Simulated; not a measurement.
# SiH4ClF: molecular dynamics (part 1 of 3)

The run: molecular dynamics of SiH4ClF. Method and program: RKS PBE0-D4/def2-SVP.

It belongs to a series of runs on one base structure; here: dynamics from the highest image of the converged band. Figures and captions count atoms from 1; the log counts them from 0 in places.

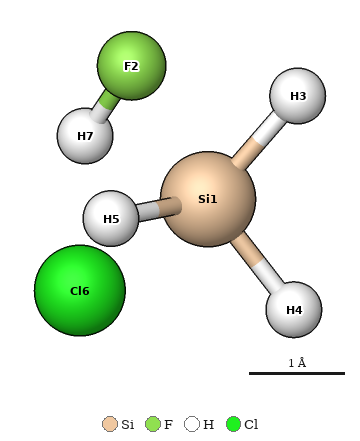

*The starting structure (ball-and-stick view, seen at a tilt; atoms are numbered from 1 in the order of the input).*

Bond lengths as drawn: F–H 1.07 Å and H–Si 1.48 to 1.49 Å.

**Input**
```yaml
crystal:
  periodic: [false, false, false]
  atoms:
    - { symbol: Si, position_ang: [-0.190229, 0.037811, -0.084101] }
    - { symbol: F, position_ang: [-0.026886, -0.299351, 1.814728] }
    - { symbol: H, position_ang: [1.287957, 0.24233, 0.003786] }
    - { symbol: H, position_ang: [-0.629325, 1.151166, -0.970142] }
    - { symbol: H, position_ang: [-0.487427, -1.316055, -0.60533] }
    - { symbol: Cl, position_ang: [-2.351022, 0.317901, 1.011939] }
    - { symbol: H, position_ang: [-1.074266, -0.133802, 1.925722] }
basis:
  gaussian: { orbitals: def2-SVP }
hamiltonian:
  xc: pbe0
  dispersion: d4
md:
  timestep: 0.5
  n_steps: 200
  ensemble: nve
  temperature: 300.0
  initial_velocities: maxwell_boltzmann
  seed: 9014
```

Hardware: 1 thread of Intel Xeon @ 2.60GHz (Ice Lake), 24 GiB of memory available, shared host.

Launched with:
```bash
dft run input.yaml --threads 1 --pin off --max-ram 2048MiB --backend cpu --events-out ev --progress --plain --runs-dir out
```

**The program's output**
```
Engine: dft, x86_64-unknown-linux-gnu
Functional definition: PBE0
  parameter a = 0.25
  parameter kappa = 0.804
  parameter beta = 0.06672455060314922
  exchange = (1 - a)*pbe_x(kappa = kappa, mu = beta*pi^2/3) + a*exact_x
  correlation = pbe_c(beta = beta)
710 factors; integrals over basis functions are off by at most 3.2e-4 eV
mean field evaluation 1: about -23162.6421 eV, gradient 2.2e1 eV
mean field evaluation 2: about -23162.2930 eV, gradient 2.8e1 eV
mean field evaluation 4: about -23163.4907 eV, gradient 9.3e-1 eV
mean field evaluation 8: about -23163.4953 eV, gradient 4.9e-3 eV
mean field -23163.49530818 eV, -851.2427517948 hartree, gradient 3.6e-5 eV, S^2 0.000000; 0 other end points of the search recorded, 0 dependent functions left out
the calculation of the forces begins
reference -23163.49532936 eV, -851.2427525727 hartree; 22, 22 occupied and 48, 48 virtual orbitals, 710 factors
md step     0: t =     0.00 fs  T =   300.0 K  F+E_penalty+E_count = -23163.59285091 eV  E_kin = 0.193890 eV  conserved = -23163.39896092 eV  (22 SCF iters)
these checks for a lower state are left out or cut short: starts, cluster_reference, orbital_swaps, neighbouring_geometries, increment
710 factors; integrals over basis functions are off by at most 3.2e-4 eV
mean field evaluation 16: about -23163.4925 eV, gradient 2.2e-2 eV
mean field -23163.49245611 eV, -851.2426469830 hartree, gradient 6.8e-5 eV, S^2 0.000000; 0 other end points of the search recorded, 0 dependent functions left out
the calculation of the forces begins
reference -23163.49247730 eV, -851.2426477617 hartree; 22, 22 occupied and 48, 48 virtual orbitals, 710 factors
md step     1: t =     0.50 fs  T =   295.6 K  F+E_penalty+E_count = -23163.58995816 eV  E_kin = 0.191027 eV  conserved = -23163.39893104 eV  (23 SCF iters)
[... from here on the SCF iterations and repeated set-up lines of each step are left out, up to the last step ...]
md step     2: t =     1.00 fs  T =   282.8 K  F+E_penalty+E_count = -23163.58161734 eV  E_kin = 0.182760 eV  conserved = -23163.39885751 eV  (22 SCF iters)
md step     3: t =     1.50 fs  T =   263.4 K  F+E_penalty+E_count = -23163.56898230 eV  E_kin = 0.170227 eV  conserved = -23163.39875489 eV  (23 SCF iters)
md step     4: t =     2.00 fs  T =   239.9 K  F+E_penalty+E_count = -23163.55367684 eV  E_kin = 0.155037 eV  conserved = -23163.39863960 eV  (23 SCF iters)
md step     5: t =     2.50 fs  T =   215.1 K  F+E_penalty+E_count = -23163.53752941 eV  E_kin = 0.139001 eV  conserved = -23163.39852810 eV  (23 SCF iters)
md step     6: t =     3.00 fs  T =   191.7 K  F+E_penalty+E_count = -23163.52231450 eV  E_kin = 0.123881 eV  conserved = -23163.39843367 eV  (22 SCF iters)
md step     7: t =     3.50 fs  T =   172.0 K  F+E_penalty+E_count = -23163.50953351 eV  E_kin = 0.111166 eV  conserved = -23163.39836756 eV  (22 SCF iters)
md step     8: t =     4.00 fs  T =   157.7 K  F+E_penalty+E_count = -23163.50024300 eV  E_kin = 0.101907 eV  conserved = -23163.39833615 eV  (22 SCF iters)
md step     9: t =     4.50 fs  T =   149.5 K  F+E_penalty+E_count = -23163.49494761 eV  E_kin = 0.096606 eV  conserved = -23163.39834173 eV  (20 SCF iters)
md step    10: t =     5.00 fs  T =   147.3 K  F+E_penalty+E_count = -23163.49355909 eV  E_kin = 0.095176 eV  conserved = -23163.39838278 eV  (20 SCF iters)
md step    11: t =     5.50 fs  T =   150.0 K  F+E_penalty+E_count = -23163.49542361 eV  E_kin = 0.096970 eV  conserved = -23163.39845379 eV  (22 SCF iters)
md step    12: t =     6.00 fs  T =   156.1 K  F+E_penalty+E_count = -23163.49941616 eV  E_kin = 0.100871 eV  conserved = -23163.39854476 eV  (22 SCF iters)
md step    13: t =     6.50 fs  T =   163.2 K  F+E_penalty+E_count = -23163.50409993 eV  E_kin = 0.105457 eV  conserved = -23163.39864285 eV  (22 SCF iters)
md step    14: t =     7.00 fs  T =   169.0 K  F+E_penalty+E_count = -23163.50793765 eV  E_kin = 0.109206 eV  conserved = -23163.39873191 eV  (22 SCF iters)
md step    15: t =     7.50 fs  T =   171.4 K  F+E_penalty+E_count = -23163.50954586 eV  E_kin = 0.110750 eV  conserved = -23163.39879615 eV  (24 SCF iters)
md step    16: t =     8.00 fs  T =   168.9 K  F+E_penalty+E_count = -23163.50795726 eV  E_kin = 0.109138 eV  conserved = -23163.39881916 eV  (24 SCF iters)
md step    17: t =     8.50 fs  T =   161.0 K  F+E_penalty+E_count = -23163.50286325 eV  E_kin = 0.104072 eV  conserved = -23163.39879139 eV  (24 SCF iters)
md step    18: t =     9.00 fs  T =   148.6 K  F+E_penalty+E_count = -23163.49476624 eV  E_kin = 0.096055 eV  conserved = -23163.39871108 eV  (24 SCF iters)
md step    19: t =     9.50 fs  T =   133.7 K  F+E_penalty+E_count = -23163.48499086 eV  E_kin = 0.086402 eV  conserved = -23163.39858909 eV  (23 SCF iters)
md step    20: t =    10.00 fs  T =   119.2 K  F+E_penalty+E_count = -23163.47550122 eV  E_kin = 0.077052 eV  conserved = -23163.39844969 eV  (21 SCF iters)
md step    21: t =    10.50 fs  T =   108.6 K  F+E_penalty+E_count = -23163.46852181 eV  E_kin = 0.070198 eV  conserved = -23163.39832389 eV  (22 SCF iters)
md step    22: t =    11.00 fs  T =   104.9 K  F+E_penalty+E_count = -23163.46603886 eV  E_kin = 0.067795 eV  conserved = -23163.39824424 eV  (22 SCF iters)
md step    23: t =    11.50 fs  T =   110.0 K  F+E_penalty+E_count = -23163.46930350 eV  E_kin = 0.071071 eV  conserved = -23163.39823250 eV  (22 SCF iters)
md step    24: t =    12.00 fs  T =   124.1 K  F+E_penalty+E_count = -23163.47849878 eV  E_kin = 0.080207 eV  conserved = -23163.39829187 eV  (22 SCF iters)
md step    25: t =    12.50 fs  T =   145.9 K  F+E_penalty+E_count = -23163.49268204 eV  E_kin = 0.094273 eV  conserved = -23163.39840868 eV  (22 SCF iters)
md step    26: t =    13.00 fs  T =   172.4 K  F+E_penalty+E_count = -23163.51000787 eV  E_kin = 0.111453 eV  conserved = -23163.39855481 eV  (23 SCF iters)
md step    27: t =    13.50 fs  T =   200.3 K  F+E_penalty+E_count = -23163.52815634 eV  E_kin = 0.129457 eV  conserved = -23163.39869947 eV  (24 SCF iters)
md step    28: t =    14.00 fs  T =   225.9 K  F+E_penalty+E_count = -23163.54481512 eV  E_kin = 0.145998 eV  conserved = -23163.39881688 eV  (24 SCF iters)
md step    29: t =    14.50 fs  T =   246.3 K  F+E_penalty+E_count = -23163.55808775 eV  E_kin = 0.159196 eV  conserved = -23163.39889165 eV  (23 SCF iters)
md step    30: t =    15.00 fs  T =   259.7 K  F+E_penalty+E_count = -23163.56675058 eV  E_kin = 0.167832 eV  conserved = -23163.39891826 eV  (23 SCF iters)
md step    31: t =    15.50 fs  T =   265.3 K  F+E_penalty+E_count = -23163.57035398 eV  E_kin = 0.171455 eV  conserved = -23163.39889861 eV  (22 SCF iters)
md step    32: t =    16.00 fs  T =   263.6 K  F+E_penalty+E_count = -23163.56920533 eV  E_kin = 0.170366 eV  conserved = -23163.39883884 eV  (23 SCF iters)
md step    33: t =    16.50 fs  T =   256.1 K  F+E_penalty+E_count = -23163.56428126 eV  E_kin = 0.165535 eV  conserved = -23163.39874609 eV  (23 SCF iters)
md step    34: t =    17.00 fs  T =   245.2 K  F+E_penalty+E_count = -23163.55709981 eV  E_kin = 0.158470 eV  conserved = -23163.39863021 eV  (22 SCF iters)
md step    35: t =    17.50 fs  T =   233.7 K  F+E_penalty+E_count = -23163.54954308 eV  E_kin = 0.151036 eV  conserved = -23163.39850679 eV  (23 SCF iters)
md step    36: t =    18.00 fs  T =   224.7 K  F+E_penalty+E_count = -23163.54360136 eV  E_kin = 0.145205 eV  conserved = -23163.39839663 eV  (22 SCF iters)
md step    37: t =    18.50 fs  T =   220.8 K  F+E_penalty+E_count = -23163.54103437 eV  E_kin = 0.142710 eV  conserved = -23163.39832424 eV  (22 SCF iters)
md step    38: t =    19.00 fs  T =   223.9 K  F+E_penalty+E_count = -23163.54299279 eV  E_kin = 0.144684 eV  conserved = -23163.39830902 eV  (22 SCF iters)
md step    39: t =    19.50 fs  T =   234.2 K  F+E_penalty+E_count = -23163.54971930 eV  E_kin = 0.151362 eV  conserved = -23163.39835770 eV  (21 SCF iters)
md step    40: t =    20.00 fs  T =   250.6 K  F+E_penalty+E_count = -23163.56045365 eV  E_kin = 0.161994 eV  conserved = -23163.39845952 eV  (23 SCF iters)
md step    41: t =    20.50 fs  T =   270.8 K  F+E_penalty+E_count = -23163.57360588 eV  E_kin = 0.175017 eV  conserved = -23163.39858897 eV  (24 SCF iters)
md step    42: t =    21.00 fs  T =   291.6 K  F+E_penalty+E_count = -23163.58714908 eV  E_kin = 0.188433 eV  conserved = -23163.39871590 eV  (23 SCF iters)
md step    43: t =    21.50 fs  T =   309.9 K  F+E_penalty+E_count = -23163.59909438 eV  E_kin = 0.200281 eV  conserved = -23163.39881322 eV  (24 SCF iters)
md step    44: t =    22.00 fs  T =   323.5 K  F+E_penalty+E_count = -23163.60791779 eV  E_kin = 0.209054 eV  conserved = -23163.39886376 eV  (25 SCF iters)
md step    45: t =    22.50 fs  T =   331.1 K  F+E_penalty+E_count = -23163.61284997 eV  E_kin = 0.213993 eV  conserved = -23163.39885742 eV  (26 SCF iters)
md step    46: t =    23.00 fs  T =   333.0 K  F+E_penalty+E_count = -23163.61402333 eV  E_kin = 0.215228 eV  conserved = -23163.39879509 eV  (26 SCF iters)
md step    47: t =    23.50 fs  T =   330.8 K  F+E_penalty+E_count = -23163.61246577 eV  E_kin = 0.213781 eV  conserved = -23163.39868498 eV  (26 SCF iters)
md step    48: t =    24.00 fs  T =   327.1 K  F+E_penalty+E_count = -23163.60995510 eV  E_kin = 0.211410 eV  conserved = -23163.39854530 eV  (26 SCF iters)
md step    49: t =    24.50 fs  T =   325.4 K  F+E_penalty+E_count = -23163.60871888 eV  E_kin = 0.210315 eV  conserved = -23163.39840345 eV  (25 SCF iters)
md step    50: t =    25.00 fs  T =   329.1 K  F+E_penalty+E_count = -23163.61099466 eV  E_kin = 0.212702 eV  conserved = -23163.39829280 eV  (23 SCF iters)
md step    51: t =    25.50 fs  T =   340.8 K  F+E_penalty+E_count = -23163.61851163 eV  E_kin = 0.220267 eV  conserved = -23163.39824414 eV  (23 SCF iters)
md step    52: t =    26.00 fs  T =   361.7 K  F+E_penalty+E_count = -23163.63202203 eV  E_kin = 0.233747 eV  conserved = -23163.39827546 eV  (23 SCF iters)
md step    53: t =    26.50 fs  T =   390.9 K  F+E_penalty+E_count = -23163.65104160 eV  E_kin = 0.252659 eV  conserved = -23163.39838231 eV  (23 SCF iters)
md step    54: t =    27.00 fs  T =   426.1 K  F+E_penalty+E_count = -23163.67393391 eV  E_kin = 0.275398 eV  conserved = -23163.39853544 eV  (22 SCF iters)
md step    55: t =    27.50 fs  T =   463.7 K  F+E_penalty+E_count = -23163.69837028 eV  E_kin = 0.299682 eV  conserved = -23163.39868795 eV  (23 SCF iters)
md step    56: t =    28.00 fs  T =   500.2 K  F+E_penalty+E_count = -23163.72205013 eV  E_kin = 0.323258 eV  conserved = -23163.39879181 eV  (23 SCF iters)
md step    57: t =    28.50 fs  T =   533.2 K  F+E_penalty+E_count = -23163.74342328 eV  E_kin = 0.344604 eV  conserved = -23163.39881945 eV  (23 SCF iters)
md step    58: t =    29.00 fs  T =   562.1 K  F+E_penalty+E_count = -23163.76209126 eV  E_kin = 0.363311 eV  conserved = -23163.39877986 eV  (23 SCF iters)
md step    59: t =    29.50 fs  T =   587.9 K  F+E_penalty+E_count = -23163.77866135 eV  E_kin = 0.379947 eV  conserved = -23163.39871436 eV  (23 SCF iters, 3 dispersion substeps)
md step    60: t =    30.00 fs  T =   611.9 K  F+E_penalty+E_count = -23163.79411722 eV  E_kin = 0.395445 eV  conserved = -23163.39867267 eV  (22 SCF iters, 3 dispersion substeps)
md step    61: t =    30.50 fs  T =   635.0 K  F+E_penalty+E_count = -23163.80908630 eV  E_kin = 0.410408 eV  conserved = -23163.39867863 eV  (23 SCF iters, 3 dispersion substeps)
md step    62: t =    31.00 fs  T =   657.2 K  F+E_penalty+E_count = -23163.82349121 eV  E_kin = 0.424776 eV  conserved = -23163.39871483 eV  (23 SCF iters, 3 dispersion substeps)
md step    63: t =    31.50 fs  T =   677.8 K  F+E_penalty+E_count = -23163.83679703 eV  E_kin = 0.438056 eV  conserved = -23163.39874080 eV  (22 SCF iters, 3 dispersion substeps)
md step    64: t =    32.00 fs  T =   696.1 K  F+E_penalty+E_count = -23163.84862101 eV  E_kin = 0.449899 eV  conserved = -23163.39872195 eV  (22 SCF iters, 3 dispersion substeps)
md step    65: t =    32.50 fs  T =   712.7 K  F+E_penalty+E_count = -23163.85926500 eV  E_kin = 0.460616 eV  conserved = -23163.39864885 eV  (22 SCF iters, 3 dispersion substeps)
md step    66: t =    33.00 fs  T =   729.3 K  F+E_penalty+E_count = -23163.86986159 eV  E_kin = 0.471321 eV  conserved = -23163.39854016 eV  (22 SCF iters, 3 dispersion substeps)
md step    67: t =    33.50 fs  T =   748.4 K  F+E_penalty+E_count = -23163.88210414 eV  E_kin = 0.483676 eV  conserved = -23163.39842821 eV  (23 SCF iters, 3 dispersion substeps)
md step    68: t =    34.00 fs  T =   772.7 K  F+E_penalty+E_count = -23163.89774457 eV  E_kin = 0.499398 eV  conserved = -23163.39834648 eV  (23 SCF iters, 3 dispersion substeps)
md step    69: t =    34.50 fs  T =   804.2 K  F+E_penalty+E_count = -23163.91806200 eV  E_kin = 0.519741 eV  conserved = -23163.39832063 eV  (23 SCF iters, 3 dispersion substeps)
md step    70: t =    35.00 fs  T =   843.4 K  F+E_penalty+E_count = -23163.94344801 eV  E_kin = 0.545083 eV  conserved = -23163.39836500 eV  (22 SCF iters, 3 dispersion substeps)
md step    71: t =    35.50 fs  T =   889.2 K  F+E_penalty+E_count = -23163.97318110 eV  E_kin = 0.574702 eV  conserved = -23163.39847911 eV  (25 SCF iters, 3 dispersion substeps)
md step    72: t =    36.00 fs  T =   938.9 K  F+E_penalty+E_count = -23164.00543844 eV  E_kin = 0.606792 eV  conserved = -23163.39864651 eV  (25 SCF iters, 3 dispersion substeps)
md step    73: t =    36.50 fs  T =   988.3 K  F+E_penalty+E_count = -23164.03758099 eV  E_kin = 0.638750 eV  conserved = -23163.39883092 eV  (25 SCF iters, 3 dispersion substeps)
md step    74: t =    37.00 fs  T =  1033.2 K  F+E_penalty+E_count = -23164.06674553 eV  E_kin = 0.667768 eV  conserved = -23163.39897794 eV  (25 SCF iters, 3 dispersion substeps)
md step    75: t =    37.50 fs  T =  1070.2 K  F+E_penalty+E_count = -23164.09069895 eV  E_kin = 0.691670 eV  conserved = -23163.39902901 eV  (25 SCF iters, 3 dispersion substeps)
md step    76: t =    38.00 fs  T =  1098.2 K  F+E_penalty+E_count = -23164.10873690 eV  E_kin = 0.709789 eV  conserved = -23163.39894755 eV  (25 SCF iters, 3 dispersion substeps)
md step    77: t =    38.50 fs  T =  1119.4 K  F+E_penalty+E_count = -23164.12220581 eV  E_kin = 0.723455 eV  conserved = -23163.39875097 eV  (25 SCF iters, 3 dispersion substeps)
md step    78: t =    39.00 fs  T =  1138.3 K  F+E_penalty+E_count = -23164.13417796 eV  E_kin = 0.735657 eV  conserved = -23163.39852126 eV  (25 SCF iters, 3 dispersion substeps)
md step    79: t =    39.50 fs  T =  1160.1 K  F+E_penalty+E_count = -23164.14816911 eV  E_kin = 0.749801 eV  conserved = -23163.39836858 eV  (24 SCF iters, 3 dispersion substeps)
md step    80: t =    40.00 fs  T =  1188.5 K  F+E_penalty+E_count = -23164.16648678 eV  E_kin = 0.768127 eV  conserved = -23163.39835958 eV  (25 SCF iters, 3 dispersion substeps)
md step    81: t =    40.50 fs  T =  1223.5 K  F+E_penalty+E_count = -23164.18924450 eV  E_kin = 0.790771 eV  conserved = -23163.39847389 eV  (25 SCF iters, 3 dispersion substeps)
md step    82: t =    41.00 fs  T =  1262.6 K  F+E_penalty+E_count = -23164.21466424 eV  E_kin = 0.816034 eV  conserved = -23163.39863001 eV  (25 SCF iters, 3 dispersion substeps)
md step    83: t =    41.50 fs  T =  1302.1 K  F+E_penalty+E_count = -23164.24030920 eV  E_kin = 0.841561 eV  conserved = -23163.39874783 eV  (25 SCF iters, 3 dispersion substeps)
md step    84: t =    42.00 fs  T =  1339.2 K  F+E_penalty+E_count = -23164.26431899 eV  E_kin = 0.865526 eV  conserved = -23163.39879318 eV  (25 SCF iters, 3 dispersion substeps)
md step    85: t =    42.50 fs  T =  1372.7 K  F+E_penalty+E_count = -23164.28597028 eV  E_kin = 0.887193 eV  conserved = -23163.39877776 eV  (25 SCF iters, 3 dispersion substeps)
md step    86: t =    43.00 fs  T =  1403.0 K  F+E_penalty+E_count = -23164.30551776 eV  E_kin = 0.906780 eV  conserved = -23163.39873810 eV  (24 SCF iters, 3 dispersion substeps)
md step    87: t =    43.50 fs  T =  1431.1 K  F+E_penalty+E_count = -23164.32363790 eV  E_kin = 0.924927 eV  conserved = -23163.39871076 eV  (25 SCF iters, 3 dispersion substeps)
md step    88: t =    44.00 fs  T =  1457.7 K  F+E_penalty+E_count = -23164.34083049 eV  E_kin = 0.942108 eV  conserved = -23163.39872274 eV  (25 SCF iters, 3 dispersion substeps)
md step    89: t =    44.50 fs  T =  1482.6 K  F+E_penalty+E_count = -23164.35697775 eV  E_kin = 0.958193 eV  conserved = -23163.39878484 eV  (25 SCF iters, 3 dispersion substeps)
md step    90: t =    45.00 fs  T =  1504.4 K  F+E_penalty+E_count = -23164.37117567 eV  E_kin = 0.972288 eV  conserved = -23163.39888770 eV  (25 SCF iters, 3 dispersion substeps)
md step    91: t =    45.50 fs  T =  1520.8 K  F+E_penalty+E_count = -23164.38191442 eV  E_kin = 0.982920 eV  conserved = -23163.39899423 eV  (25 SCF iters, 3 dispersion substeps)
```

Cost: the PBE0-D4/def2-SVP dynamics run behind this (7 atoms in its input) took 5.4 min of wall time on one thread of Intel Xeon at 2.6 GHz (Ice Lake). The machine was shared, and the program was a development build.
